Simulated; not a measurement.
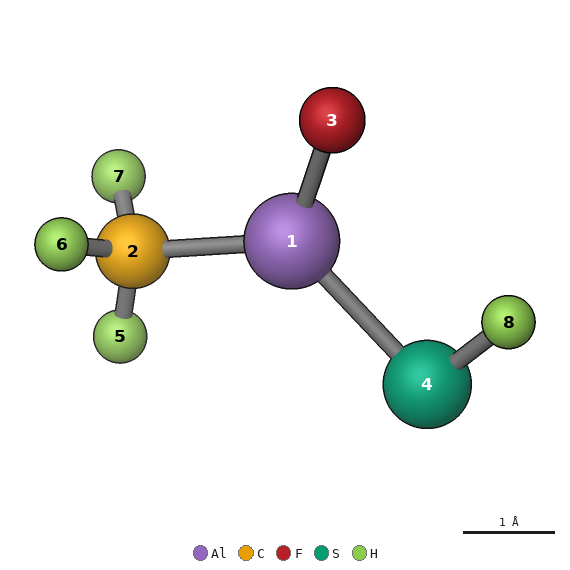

The atoms are numbered. The computed structure is the end point of a PBE0-D4/def2-TZVP optimisation.

Give these bond angles: C2–Al1–F3, C2–Al1–S4, F3–Al1–S4, Al1–C2–H5, Al1–C2–H6, H5–C2–H6, H6–C2–H7, Al1–S4–H8.

```csv
angle,degrees
C2–Al1–F3,120.7
C2–Al1–S4,123.2
F3–Al1–S4,116.0
Al1–C2–H5,111.8
Al1–C2–H6,110.8
H5–C2–H6,108.1
H6–C2–H7,107.0
Al1–S4–H8,92.6
```

The PBE0-D4/def2-TZVP relaxation behind this (8 atoms in its input) needed 26 s on 8 threads of Arm Neoverse V2. The host was shared with other jobs. The program was a development build.
